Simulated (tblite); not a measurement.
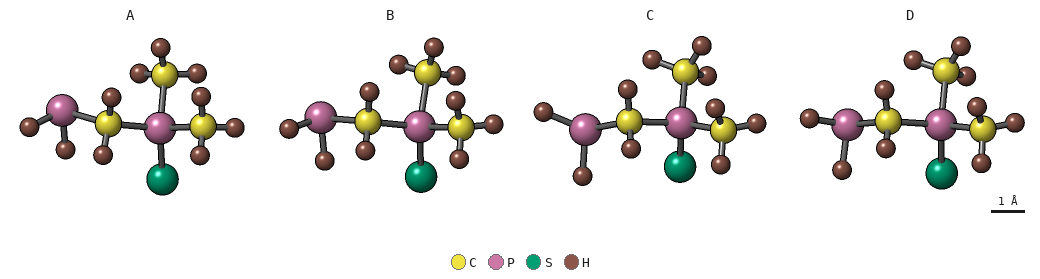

4 geometries from one relaxation of C3H10P2S, in shuffled order. A ball-and-stick model, seen from a free direction.

These are results of GFN2-xTB geometry optimisation, gas phase in tblite 0.8.0, not measurements. 

### Put them in the order of the run, from the start to the converged end.

C, D, B, A. They are steps 0, 11, 46, 107, at +2.369 eV, +0.129 eV, +0.020 eV relative to the last. The largest move after the best rigid fit is that of an H atom, 0.87 Å. By element the largest moves are H 0.87 Å, P 0.59 Å, S 0.40 Å, C 0.12 Å. Near-neighbour distances that change, for instance: P–S 3.192 → 3.822 Å, P–S 1.737 → 1.937 Å, H–P 1.457 → 1.392 Å, C–P 1.792 → 1.837 Å. Among the angles between lasting bonds that change: C–P–H 114.5° → 95.2°, H–P–H 111.7° → 92.6°, C–P–H 109.5° → 94.8°. Groups turn about C–P by about 30°, C–P by about 25°. Over 107 geometry steps the energy falls by 2.369 eV.
